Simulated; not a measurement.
# Calculations on RuCl2

### Relaxation

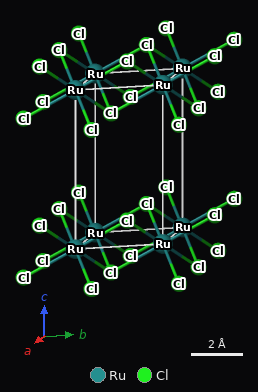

This is the input geometry for a relaxation of crystalline RuCl2 (built on the CdI2 type). A ball-and-stick model of the cell of the calculation, seen slightly off an axis.

Case: volume × 1.020.

Method: DFT PBE, scalar-relativistic, plane waves, PAW.

Input file:
```yaml
crystal:
  lattice:
    - [3.6229854226, 0.0, 0.0]
    - [-1.8114927113, 3.1375974135, 0.0]
    - [0.0, 0.0, 6.3842730031]
  atoms:
    - { symbol: Ru, position: [0.0, 0.0, 0.0] }
    - { symbol: Cl, position: [0.3333333333, 0.6666666667, 0.1927259863] }
    - { symbol: Cl, position: [0.6666666667, 0.3333333333, 0.8072740137] }
basis:
  ecutwfc: 420
  ecutrho_ratio: 4
kpoints:
  mp_grid: { grid: [12, 12, 6] }
hamiltonian:
  xc: pbe
scf:
  occupations: { method: gaussian, width: 0.05 }
output:
  forces: true
  stress: true
  eigenvalues: true
relax:
  f_tol: 0.01
  max_steps: 40
  cell: { stress_tol: 0.1, fix: [volume] }
```

Run as
```bash
dft run input.yaml --threads 2 --pin off --max-ram 2662MiB --backend cpu --events-out ev --progress --plain --runs-dir out
```

Predict the outcome.

Answer. After 2 accepted moves (3 points after the start) the energy has fallen by 2.0 meV per atom. The largest force component goes from 0.18 to 0.0088 eV/Å. The pressure goes from −1.39 to −0.05 GPa. At 1 point the geometry stayed and the basis and grid were re-selected for the new cell (energy shift of less than 0.05 meV per atom at most each time). The largest moves relative to the cell, 0.025 Å, are those of Cl2 and Cl3. Cl3 goes along +c. Ru stays in place. The drawn cell changes at constant volume: a = b 3.623 → 3.602 Å (−0.6 %), c 6.384 → 6.460 Å (+1.2 %). Near-neighbour distances that change, for instance: Ru1–Cl2 2.427 → 2.411 Å. The space group stays P-3m1 (No. 164).

Final geometry:

```
CELL_PARAMETERS angstrom
3.60166 0.00000 0.00000
-1.80083 3.11913 0.00000
0.00000 0.00000 6.46009
ATOMIC_POSITIONS crystal
Ru 0.00000 0.00000 0.00000
Cl 0.33333 0.66667 0.18892
Cl 0.66667 0.33333 0.81108
```

The end point in the same view:

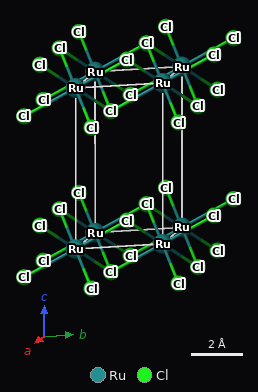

Limits of the set-up: without a dispersion correction the spacing of layers or molecules that only dispersion holds together is unreliable.

### Relaxation

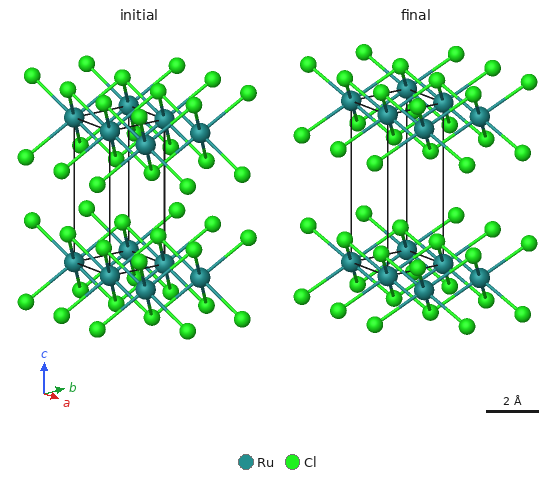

The structure of solid RuCl₂ (built on the CdI2 type) before (left) and after (right) a relaxation, at one scale.

The picture is a ball-and-stick view of the cell of the calculation, repeated 2 × 1 × 1 with one cell outlined, seen slightly off an axis.

The calculation used an electronic-structure code, DFT PBE, scalar-relativistic, plane waves, PAW. Set-up: plane-wave cutoff 420 eV; k-point mesh 12 × 12 × 6; occupations gaussian; smearing width 0.05 eV; no spin polarisation; cell and atoms relaxed; force threshold 0.01 eV/Å; at most 60 steps.

Describe what moved and what it gained.

The largest moves relative to the cell, 0.38 Å, are those of Cl atoms. Ru stays in place. The volume changes by +16.1 %, with a = b 3.526 → 3.599 Å (+2.1 %), c 5.689 → 6.342 Å (+11.5 %). Among the contacts that change: Cl–Ru 2.490 → 2.411 Å. Bond angles that change, for instance: Cl–Ru–Cl 89.8° → 83.4°, Ru–Cl–Ru 90.2° → 96.6°, Cl–Ru–Cl 90.2° → 96.6°. The space group stays P-3m1 (No. 164). After 8 accepted moves (10 points after the start) the energy has fallen by 111 meV per atom. The largest force component goes from 1.5 to 0.00036 eV/Å. The pressure goes from −4.68 to 0.00 GPa. The SCF was repeated twice at an unchanged geometry on a basis and grid sized afresh for the cell, which shifted the energy by 0.6 meV per atom at most. The run took 37 s on 2 threads of Arm Neoverse V2, on a shared host, peak memory 0.41 GiB.

Limits of the set-up: without a dispersion correction the spacing of layers or molecules that only dispersion holds together is unreliable.

### A change

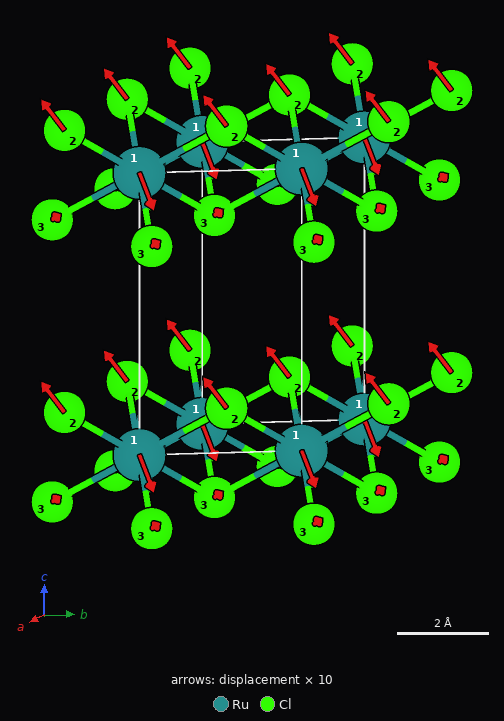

Crystalline RuCl₂ (built on the CdI2 type). The red arrows show how the atoms are displaced (without the part that the change of the cell carries along), magnified 10 times. Besides, the cell is strained by +1.5 % roughly along b, +0.3 % along [2 1 −1], −1.2 % roughly along [3 1 1] (volume +0.6 %). The picture is a ball-and-stick view of the cell of the calculation, seen slightly off an axis.

Method: DFT PBE, scalar-relativistic, plane waves, PAW. Set-up: plane-wave cutoff 420 eV; k-point mesh 12 × 12 × 6; occupations gaussian; smearing width 0.05 eV; no spin polarisation.

Describe the displacements and the computed response.

Atoms are displaced by up to 0.11 Å (root mean square over those that move 0.09 Å) relative to the cell: Cl2 0.10 Å roughly along [−2 −2 1], Ru1 0.11 Å roughly along [2 2 −1]. No relaxation follows. It costs 40.2 meV per atom. The pressure goes from 0.0 to −0.9 GPa. The principal stresses (compression positive) are 0.2 GPa roughly along [1 0 −1], −0.4 GPa roughly along [3 3 1], −2.6 GPa along [1 −3 1]. The largest force is 1.4 eV/Å, on Ru1, roughly along [−3 −2 1]. The forces mostly point back along the displacements (cosine −0.88). Some distances before and after: Cl–Ru 2.411 → 2.286 to 2.595 Å. The space group (tolerance 0.01 Å) goes from P-3m1 (No. 164) to P1 (No. 1).

Limits of the set-up: without a dispersion correction the spacing of layers or molecules that only dispersion holds together is unreliable.
